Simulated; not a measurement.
Geometry relaxation of WH$_{2}$ClOF$_{3}$

System: WH$_{2}$ClOF$_{3}$.
Method: RKS PBE0-D4/def2-SVP.

The input holds or restrains some coordinates. It belongs to a series of runs on one base structure; here: pulled along the bonds that form and break, towards end A.

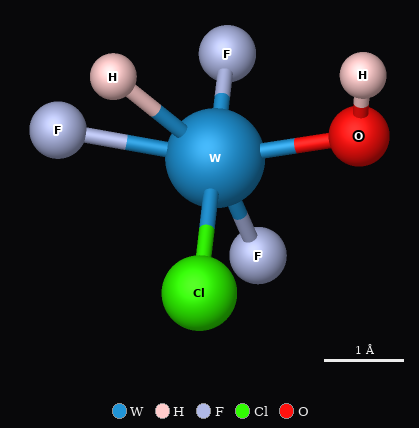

Figure 1. The structure as given in the input (ball-and-stick view, seen at a tilt). Sticks mark near contacts. Bond lengths as drawn: Cl–W 2.39 Å, F–W 1.85 to 2.05 Å, H–O 1.01 Å, H–W 1.92 Å and O–W 1.94 Å.

Summary

| quantity | value |
| --- | --- |
| outcome | converged under the restraints of the input |
| total energy | −24557.2429 eV |
| mean-field energy | −24557.0667 eV |
| largest force (length of the vector) at the end, held atoms and coordinates included | 0.359 eV/Å |
| hardware | 2 threads of Arm Neoverse V1, 24 GiB of memory available, shared host |
| wall time | 59 s (CPU time 1.9 min) |
| peak memory | 0.3 GiB |

Input file
```yaml
crystal:
  periodic: [false, false, false]
  atoms:
    - { symbol: W, position_ang: [0.0, 0.0, 0.0] }
    - { symbol: H, position_ang: [0.8322, 0.0, 1.7303] }
    - { symbol: F, position_ang: [1.8273, 0.0, 0.9293] }
    - { symbol: Cl, position_ang: [0.0, 2.39, 0.0] }
    - { symbol: O, position_ang: [-1.94, 0.0, 0.0] }
    - { symbol: H, position_ang: [-2.2771, -0.1263, 0.9437] }
    - { symbol: F, position_ang: [0.0, -1.85, 0.0] }
    - { symbol: F, position_ang: [0.0, 0.0, -1.85] }
basis:
  gaussian: { orbitals: def2-SVP }
hamiltonian:
  xc: pbe0
  dispersion: d4
relax:
  f_tol: 0.15
  max_steps: 25
  restrain:
    - { distance: [1, 2], at: 2.12, k: 30.0 }
    - { distance: [0, 1], at: 1.72, k: 30.0 }
    - { distance: [0, 2], at: 1.85, k: 30.0 }
output:
  orbitals: {}
```

Launched with:
```bash
dft run input.yaml --threads 2 --pin off --max-ram 3072MiB --backend cpu --events-out ev --progress --plain --runs-dir out
```

The program's output
```
The last accepted step is kept in [file] (removed where the run ends without a failure and the disk answers)
Engine: dft, aarch64-unknown-linux-gnu
Functional definition: PBE0
  parameter a = 0.25
  parameter kappa = 0.804
  parameter beta = 0.06672455060314922
  exchange = (1 - a)*pbe_x(kappa = kappa, mu = beta*pi^2/3) + a*exact_x
  correlation = pbe_c(beta = beta)
1191 factors; integrals over basis functions are off by at most 3.0e-4 eV
mean field evaluation 1: about -24538.7706 eV, gradient 8.3e1 eV
mean field evaluation 2: about -24335.1274 eV, gradient 3.0e2 eV
mean field evaluation 4: about -24551.1946 eV, gradient 3.1e1 eV
mean field evaluation 8: about -24552.9016 eV, gradient 1.3e0 eV
mean field evaluation 16: about -24553.0184 eV, gradient 8.3e-2 eV
mean field evaluation 32: about -24553.0202 eV, gradient 2.2e-3 eV
mean field evaluation 64: about -24552.7621 eV, gradient 9.2e0 eV
mean field -24553.02017956 eV, -902.3068489639 hartree, gradient 2.2e-5 eV, S^2 0.000000; 4 other end points of the search recorded, 0 dependent functions left out
the calculation of the forces begins
reference -24553.02023229 eV, -902.3068509018 hartree; 34, 34 occupied and 82, 82 virtual orbitals, 1191 factors
relax step   1: F+E_penalty+E_count = -24553.18983580 eV  Δ(F+E_penalty+E_count) = +0.000e0 eV  max|allowed force component| = 2.913e0 eV/Å  E_restraint = 11.84921626 eV  max|allowed force component, restraints' pulls added| = 2.520e1 eV/Å  Δτ_max = 0.0000 Å  (136 SCF iters, accepted)
  distance H 1 - F 2 = 1.2774 Å
  distance W 0 - H 1 = 1.9200 Å
  distance W 0 - F 2 = 2.0500 Å
these checks for a lower state are left out or cut short: starts, cluster_reference, orbital_swaps, neighbouring_geometries, increment
1191 factors; integrals over basis functions are off by at most 4.2e-4 eV
mean field -24554.58755140 eV, -902.3644488167 hartree, gradient 1.5e-5 eV, S^2 0.000000; 0 other end points of the search recorded, 0 dependent functions left out
[... from here on the field's lines of each further geometry are left out, up to the last ...]
relax step   2: F+E_penalty+E_count = -24554.75945288 eV  Δ(F+E_penalty+E_count) = -1.570e0 eV  max|allowed force component| = 3.548e0 eV/Å  E_restraint = 4.41887981 eV  max|allowed force component, restraints' pulls added| = 1.669e1 eV/Å  Δτ_max = 0.1964 Å  (55 SCF iters, accepted)
relax step   3: F+E_penalty+E_count = -24555.90629361 eV  Δ(F+E_penalty+E_count) = -1.147e0 eV  max|allowed force component| = 2.454e0 eV/Å  E_restraint = 0.67383581 eV  max|allowed force component, restraints' pulls added| = 6.874e0 eV/Å  Δτ_max = 0.1948 Å  (45 SCF iters, accepted)
relax step   4: F+E_penalty+E_count = -24556.77335336 eV  Δ(F+E_penalty+E_count) = -8.671e-1 eV  max|allowed force component| = 1.647e0 eV/Å  E_restraint = 0.03496189 eV  max|allowed force component, restraints' pulls added| = 2.138e0 eV/Å  Δτ_max = 0.1998 Å  (43 SCF iters, accepted)
relax step   5: F+E_penalty+E_count = -24557.11688939 eV  Δ(F+E_penalty+E_count) = -3.435e-1 eV  max|allowed force component| = 6.840e-1 eV/Å  E_restraint = 0.02278562 eV  max|allowed force component, restraints' pulls added| = 6.726e-1 eV/Å  Δτ_max = 0.1944 Å  (42 SCF iters, accepted)
relax step   6: F+E_penalty+E_count = -24557.16089512 eV  Δ(F+E_penalty+E_count) = -4.401e-2 eV  max|allowed force component| = 4.183e-1 eV/Å  E_restraint = 0.02365870 eV  max|allowed force component, restraints' pulls added| = 5.682e-1 eV/Å  Δτ_max = 0.0957 Å  (35 SCF iters, accepted)
relax step   7: F+E_penalty+E_count = -24557.18525328 eV  Δ(F+E_penalty+E_count) = -2.436e-2 eV  max|allowed force component| = 5.136e-1 eV/Å  E_restraint = 0.01394030 eV  max|allowed force component, restraints' pulls added| = 5.136e-1 eV/Å  Δτ_max = 0.0812 Å  (36 SCF iters, accepted)
relax step   8: F+E_penalty+E_count = -24557.18174323 eV  Δ(F+E_penalty+E_count) = +3.510e-3 eV  max|allowed force component| = 9.057e-1 eV/Å  E_restraint = 0.00274915 eV  max|allowed force component, restraints' pulls added| = 6.177e-1 eV/Å  Δτ_max = 0.2000 Å  (41 SCF iters, accepted)
relax step   9: F+E_penalty+E_count = -24557.21705080 eV  Δ(F+E_penalty+E_count) = -3.531e-2 eV  max|allowed force component| = 1.141e0 eV/Å  E_restraint = 0.01151540 eV  max|allowed force component, restraints' pulls added| = 1.141e0 eV/Å  Δτ_max = 0.1353 Å  (43 SCF iters, accepted)
relax step  10: F+E_penalty+E_count = -24557.23737745 eV  Δ(F+E_penalty+E_count) = -2.033e-2 eV  max|allowed force component| = 3.505e-1 eV/Å  E_restraint = 0.00294826 eV  max|allowed force component, restraints' pulls added| = 2.277e-1 eV/Å  Δτ_max = 0.0501 Å  (36 SCF iters, accepted)
the calculation of the forces begins
reference -24557.06671195 eV, -902.4555562863 hartree; 34, 34 occupied and 82, 82 virtual orbitals, 1191 factors
relax step  11: F+E_penalty+E_count = -24557.24279742 eV  Δ(F+E_penalty+E_count) = -5.420e-3 eV  max|allowed force component| = 3.263e-1 eV/Å  E_restraint = 0.00463423 eV  max|allowed force component, restraints' pulls added| = 1.102e-1 eV/Å  Δτ_max = 0.0184 Å  (38 SCF iters, accepted)
  distance H 1 - F 2 = 2.1346 Å
  distance W 0 - H 1 = 1.7102 Å
  distance W 0 - F 2 = 1.8495 Å
1191 factors; integrals over basis functions are off by at most 7.4e-4 eV
mean field evaluation 160: about -24557.0667 eV, gradient 7.9e-5 eV
```

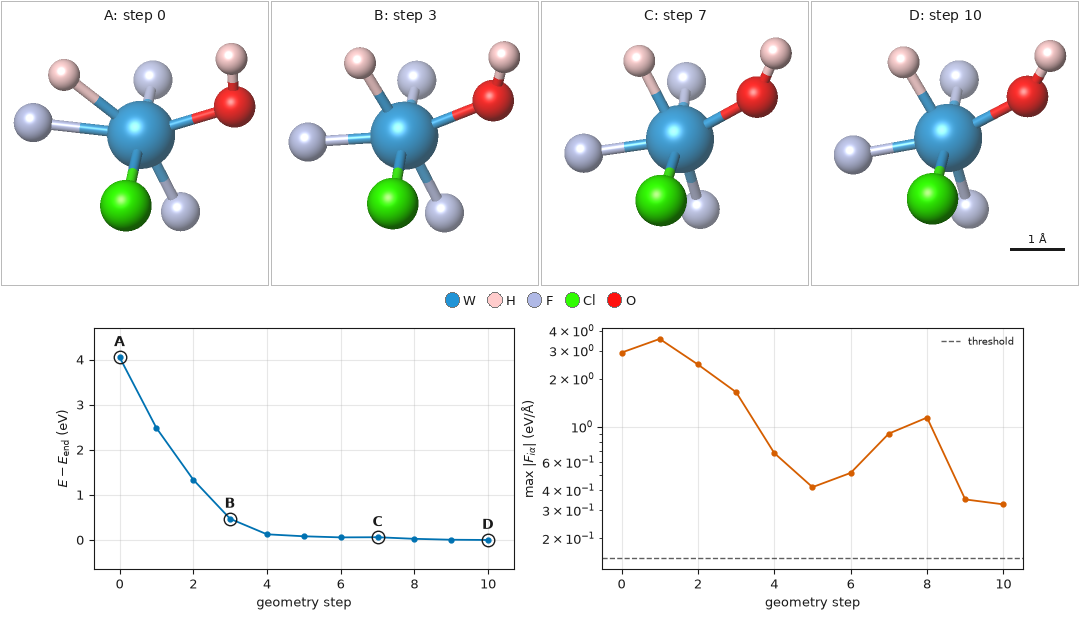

Figure 2. Frames of the restrained relaxation (ball-and-stick view, seen at a tilt) above the curves, on which the letters mark them (the first geometry is step 0 here and step 1 in the log).

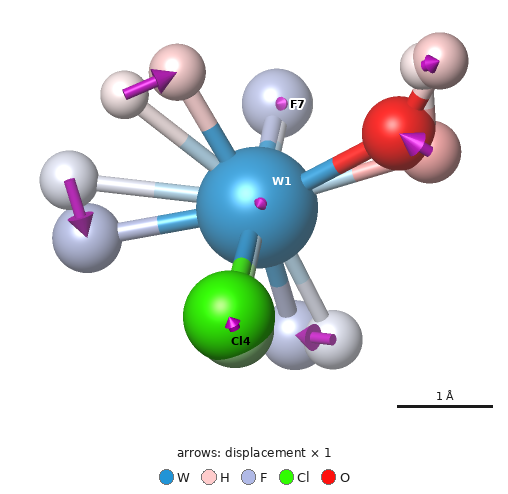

Figure 3. Start (faint) and end (solid) with the displacements as pink arrows, at true length (ball-and-stick view, seen at a tilt). The two geometries are laid on each other by the best rigid fit. After 10 geometry steps the energy has fallen by 4.053 eV. Largest force component: 2.9 eV/Å at the start, 0.33 eV/Å at the end. The largest move after the best rigid fit is that of F3, 0.65 Å. By element the largest moves are F 0.65 Å, H 0.61 Å, O 0.41 Å, Cl 0.16 Å, W 0.11 Å. Among the contacts that change: W1–H2 1.920 → 1.710 Å, W1–F3 2.050 → 1.850 Å, W1–O5 1.940 → 1.830 Å, W1–Cl4 2.390 → 2.281 Å. Among the angles that change: W1–O5–H6 109.5° → 149.8°, H2–W1–F3 37.4° → 73.6°, F3–W1–F8 117.0° → 87.5°. (Atoms are counted from 1 in the order of the input.)

```
mean field -24557.06665825 eV, -902.4555543129 hartree, gradient 2.1e-5 eV, S^2 0.000000; 1 other end points of the search recorded, 0 dependent functions left out
the calculation of the forces begins
reference -24557.06671195 eV, -902.4555562863 hartree; 34, 34 occupied and 82, 82 virtual orbitals, 1191 factors
Total energy: -24557.24285112 eV, -902.4620292815 hartree
Atom 0 at     0.042069     0.094967     0.008066 Å, force    -0.003682    -0.151942     0.304098 eV/Å
Atom 1 at     0.288286    -0.246721     1.665631 Å, force    -0.326335     0.039455    -0.112648 eV/Å
Atom 2 at     1.867369     0.179704     0.294063 Å, force     0.256238     0.066892    -0.242860 eV/Å
Atom 3 at     0.033489     2.370985     0.152819 Å, force    -0.001898     0.004569     0.029854 eV/Å
Atom 4 at    -1.750867     0.086012     0.373066 Å, force     0.093603    -0.016651     0.045044 eV/Å
Atom 5 at    -2.472498    -0.056186     0.993962 Å, force    -0.034098     0.024931    -0.033074 eV/Å
Atom 6 at     0.009511    -1.777201     0.067919 Å, force     0.015481     0.017994     0.005974 eV/Å
Atom 7 at     0.425040    -0.237859    -1.802226 Å, force     0.000691     0.014750     0.003612 eV/Å
Dipole moment:    -0.785316     0.189942     0.349945 e Å
```

Trajectory as extended XYZ (Å, eV, eV/Å), 11 frames, from step=1 to step=11
```
8
Properties=species:S:1:pos:R:3:forces:R:3 step=1 energy=-24553.18984
W     0.0000    0.0000    0.0000    1.2278   1.0773   2.0823
H     0.8322    0.0000    1.7303   -2.9131   0.4049   1.5637
F     1.8273    0.0000    0.9293   -0.5633  -0.3430  -2.3611
Cl    0.0000    2.3900    0.0000    0.3682  -1.6907   0.0856
O    -1.9400    0.0000    0.0000    1.9932  -0.3081   2.3825
H    -2.2771   -0.1263    0.9437    0.2854   0.1911  -1.7779
F     0.0000   -1.8500    0.0000    0.5250   0.2913   0.3054
F     0.0000    0.0000   -1.8500   -0.9232   0.3772  -2.2805
8
Properties=species:S:1:pos:R:3:forces:R:3 step=2 energy=-24554.75945
W     0.0649    0.0102    0.0550    0.6170   1.1285   0.7176
H     0.6481    0.0074    1.7983   -3.5482   0.0427   0.3717
F     1.8919   -0.0061    0.7863   -0.6584  -0.1034  -2.8887
Cl    0.0080    2.3645    0.0026    0.3652  -1.4472   0.2264
O    -1.8905   -0.0017    0.0254    2.4817  -0.2128   2.3399
H    -2.2761   -0.1256    0.9315    0.0111   0.1539  -1.0332
F     0.0119   -1.8427    0.0074    0.4845   0.4442   0.2616
F    -0.0156    0.0077   -1.8532    0.2472  -0.0061   0.0048
8
Properties=species:S:1:pos:R:3:forces:R:3 step=3 energy=-24555.90629
W     0.1085    0.0285    0.0981   -0.2735   0.4670  -1.1115
H     0.4595    0.0069    1.8471   -2.0629  -0.0307  -0.1613
F     1.9501   -0.0074    0.6232   -1.3492  -0.0138  -1.5964
Cl    0.0150    2.3411    0.0100    0.3863  -0.9184   0.3074
O    -1.8399   -0.0036    0.0665    2.4542  -0.0063   1.8063
H    -2.2818   -0.1239    0.9278   -0.2284   0.0305  -0.3919
F     0.0210   -1.8291    0.0120    0.5272   0.5098   0.3645
F     0.0099    0.0013   -1.8314    0.5463  -0.0381   0.7830
8
Properties=species:S:1:pos:R:3:forces:R:3 step=4 energy=-24556.77335
W     0.1135    0.0443    0.0493   -1.3663   0.5629   0.5508
H     0.2795   -0.0515    1.7826   -1.0936   0.0310  -0.0050
F     1.9146    0.0130    0.5008   -0.2292   0.0721  -0.7924
Cl    0.0640    2.3244    0.0225    0.2123  -0.1773   0.2702
O    -1.7842   -0.0198    0.1886    1.6470   0.1801   0.9419
H    -2.3503   -0.1038    0.9768    0.1593   0.0080  -0.4159
F     0.0888   -1.7944    0.0664    0.3600  -0.4012   0.0170
F     0.1163    0.0014   -1.8337    0.3105  -0.2756  -0.5666
8
Properties=species:S:1:pos:R:3:forces:R:3 step=5 energy=-24557.11689
W     0.0623    0.0415   -0.0045    0.2713   0.6840  -0.0182
H     0.1020   -0.0831    1.7099   -0.3700  -0.3228   0.0446
F     1.8426    0.1123    0.4504    0.4565  -0.0811  -0.3763
Cl    0.1193    2.3190    0.1401   -0.0950  -0.1153  -0.0399
O    -1.7356    0.0119    0.2781   -0.2679  -0.0389   0.1676
H    -2.3230   -0.0396    1.0415   -0.1051   0.0261  -0.0589
F     0.1894   -1.8095    0.0384    0.0201  -0.0288   0.1103
F     0.1853   -0.1389   -1.9007    0.0901  -0.1232   0.1708
8
Properties=species:S:1:pos:R:3:forces:R:3 step=6 energy=-24557.16090
W     0.0620    0.0754   -0.0086    0.1097   0.2342   0.0722
H     0.1153   -0.1753    1.6879   -0.3540  -0.0717  -0.0144
F     1.8478    0.1059    0.4323    0.4183   0.2179  -0.3629
Cl    0.0924    2.3466    0.1343    0.0235  -0.0254   0.0494
O    -1.7390    0.0341    0.2858   -0.1146   0.0431   0.1221
H    -2.3377   -0.0298    1.0397   -0.0732  -0.0122  -0.0793
F     0.1939   -1.7765    0.0787   -0.0702  -0.1937  -0.1618
F     0.2077   -0.1667   -1.8968    0.0605  -0.1922   0.3747
8
Properties=species:S:1:pos:R:3:forces:R:3 step=7 energy=-24557.18525
W     0.0585    0.1077   -0.0071    0.0209  -0.3035  -0.1273
H     0.1462   -0.2212    1.6693   -0.3925   0.0073  -0.0529
F     1.8528    0.1220    0.4109    0.3410   0.3323  -0.3550
Cl    0.0799    2.3721    0.1590    0.0531   0.0794   0.0442
O    -1.7487    0.0577    0.2933    0.1085   0.0903   0.1611
H    -2.3631   -0.0328    1.0328   -0.0333  -0.0160  -0.1267
F     0.1798   -1.7526    0.0693   -0.1102  -0.2465  -0.0570
F     0.2370   -0.2390   -1.8743    0.0124   0.0567   0.5136
8
Properties=species:S:1:pos:R:3:forces:R:3 step=8 energy=-24557.18174
W     0.0230    0.0894   -0.0317    0.4138   0.5388   0.9057
H     0.1989   -0.3192    1.6172   -0.3032   0.1883  -0.1656
F     1.8212    0.2344    0.3617    0.3517  -0.0790  -0.3650
Cl    0.0690    2.3895    0.1306   -0.1431  -0.2545  -0.0809
O    -1.7551    0.1334    0.3869   -0.2073  -0.3542  -0.0075
H    -2.4159   -0.0537    1.0698    0.1565   0.1325  -0.1989
F     0.0733   -1.7786    0.0514   -0.1841  -0.2056  -0.1793
F     0.4279   -0.2814   -1.8326   -0.0843   0.0338   0.0916
8
Properties=species:S:1:pos:R:3:forces:R:3 step=9 energy=-24557.21705
W     0.0468    0.1075    0.0290    0.0135  -0.3315  -0.2817
H     0.2881   -0.2369    1.6770   -0.3334  -0.0309   0.0701
F     1.8723    0.1675    0.2970    0.3148   0.1152  -0.2118
Cl    0.0528    2.3818    0.1628   -0.0531  -0.0047   0.0749
O    -1.7496    0.0575    0.3520    1.0559   0.3847  -0.6503
H    -2.4576   -0.0561    0.9575   -1.1408  -0.1743   0.8425
F     0.0302   -1.7658    0.0720    0.0802  -0.0410   0.1205
F     0.3597   -0.2417   -1.7940    0.0629   0.0824   0.0359
8
Properties=species:S:1:pos:R:3:forces:R:3 step=10 energy=-24557.23738
W     0.0444    0.0955    0.0091   -0.1134  -0.0731   0.3501
H     0.2815   -0.2425    1.6661   -0.3505  -0.0264  -0.0591
F     1.8666    0.1714    0.3105    0.2691   0.1026  -0.2855
Cl    0.0327    2.3753    0.1460    0.0313  -0.0627   0.0224
O    -1.7515    0.0910    0.3687    0.2277  -0.0503  -0.0055
H    -2.4624   -0.0588    0.9978   -0.1049   0.0122   0.0241
F     0.0220   -1.7795    0.0560   -0.0204   0.0861   0.0684
F     0.4092   -0.2387   -1.8008    0.0610   0.0115  -0.1148
8
Properties=species:S:1:pos:R:3:forces:R:3 step=11 energy=-24557.24280
W     0.0421    0.0950    0.0081   -0.0037  -0.1519   0.3041
H     0.2883   -0.2467    1.6656   -0.3263   0.0395  -0.1126
F     1.8674    0.1797    0.2941    0.2562   0.0669  -0.2429
Cl    0.0335    2.3710    0.1528   -0.0019   0.0046   0.0299
O    -1.7509    0.0860    0.3731    0.0936  -0.0167   0.0450
H    -2.4725   -0.0562    0.9940   -0.0341   0.0249  -0.0331
F     0.0095   -1.7772    0.0679    0.0155   0.0180   0.0060
F     0.4250   -0.2379   -1.8022    0.0007   0.0147   0.0036
```

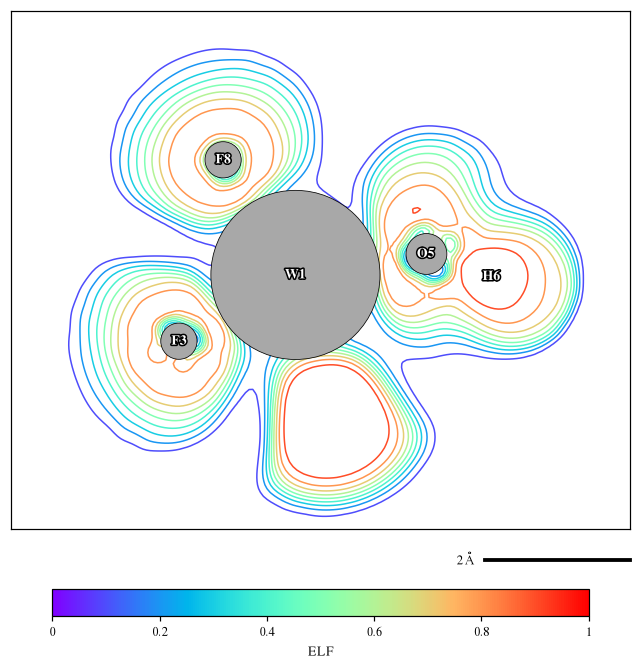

Figure 4. ELF on the plane of atoms F3, W1 and O5. Grey discs, where drawn, cover atomic cores. W–O (1.83 Å): the ELF peaks at about 0.85 in the valence shell of O, 0.5 Å from its nucleus, and drops to about 0.25 between the two atoms. W–F (1.85 Å): the ELF peaks at about 0.85 in the valence shell of F, 0.5 Å from its nucleus, and drops to about 0.25 between the two atoms.

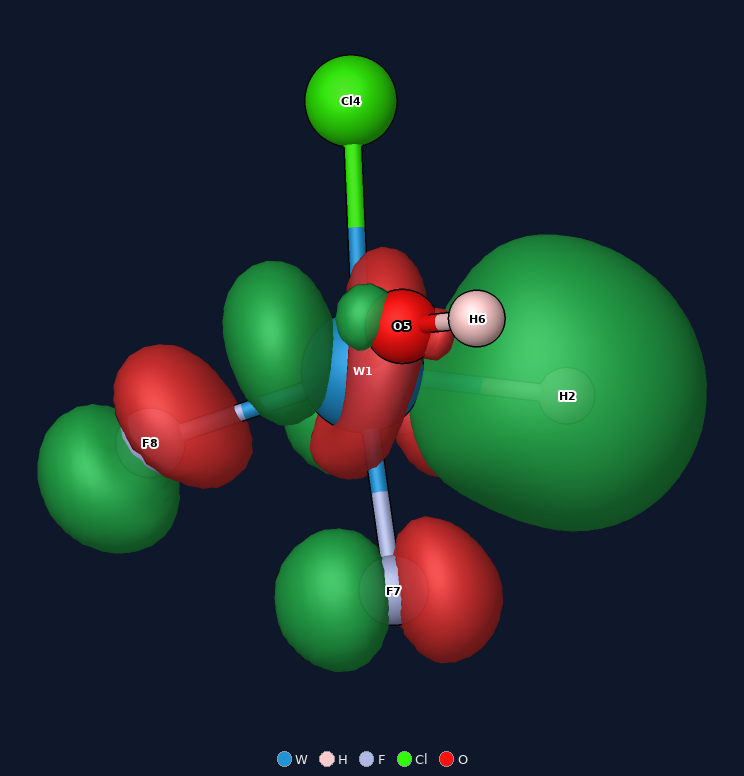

Figure 5. One frontier orbital at ±0.1 Å⁻³ᐟ² (green and red are the two phases), seen at an oblique angle. The HOMO, at −9.35 eV. It lies mainly on H2 (35 %), W1 (30 %), F8 (10 %), F3 (10 %) and F7 (10 %).

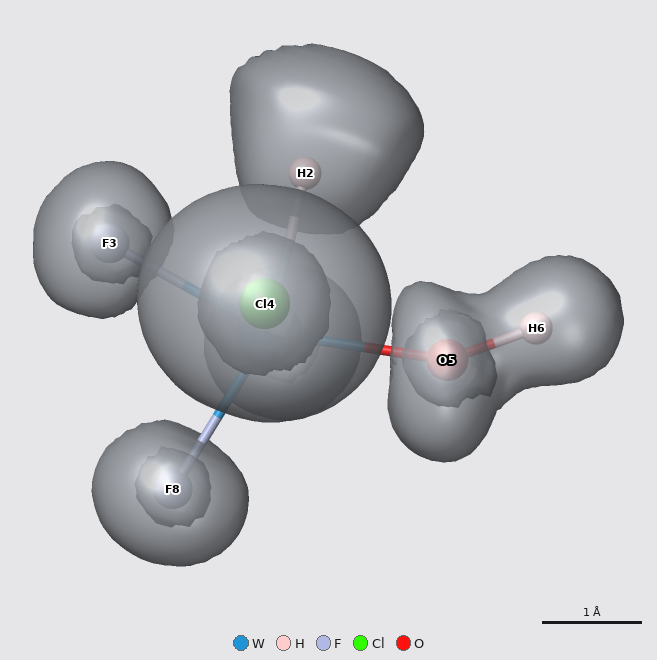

Figure 6. Isosurface of the ELF at 0.75 (grey), seen from the side. Only the valence region is drawn (cores and ρ < 0.01 e/Å³ removed). Along the contacts the grid gives the following. W–O (1.83 Å): the ELF peaks at about 0.85 in the valence shell of O, 0.5 Å from its nucleus, and drops to about 0.25 between the two atoms. W–F (1.85 Å): the ELF peaks at about 0.85 in the valence shell of F, 0.5 Å from its nucleus, and drops to about 0.25 between the two atoms.
